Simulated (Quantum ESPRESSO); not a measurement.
# Bands of AlAs along high-symmetry lines

A single layer of AlAs with a hexagonal cell, 0.4 Å from its lowest to its highest nuclei, a = 4.059 Å in the plane. The plot shows bands taken from a PBE calculation by Quantum ESPRESSO (a plane-wave cutoff of 1361 eV). Dots are the computed points. Zero is the top of the valence band.

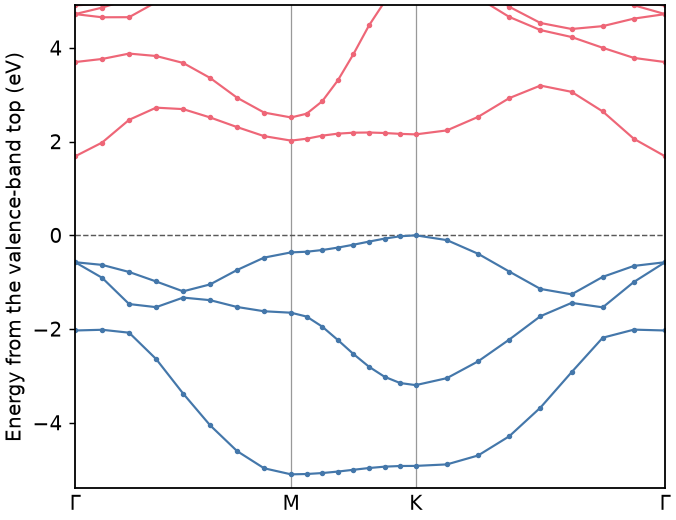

On the lines shown, the highest filled state is at K, the lowest empty one at Γ. That makes an indirect gap of 1.69 eV. Vertical transitions start at 2.15 eV, at K. The top valence bands (3 of them) reach down to −5.1 eV. PBE as a rule gives too small a gap, so the measured one is probably larger. The run leaves out spin–orbit coupling, which splits some of these bands by up to a few tenths of an eV.

Wall times in the study that this comes from, which may hold more runs than are used here (Quantum ESPRESSO's pw.x, PBE, AlAs, 2 atoms, cutoff 100 Ry), all on 4 MPI ranks of Arm Neoverse V1, shared host:

| run | k-mesh | wall time |
| --- | --- | --- |
| SCF | 9×9×1 | 29 s |
| bands at fixed density | – | 18 s |

Each time is that of one step. Some steps read the files of earlier runs, which need not all be listed here.

[This study's Quantum ESPRESSO runs used version 7.5.]
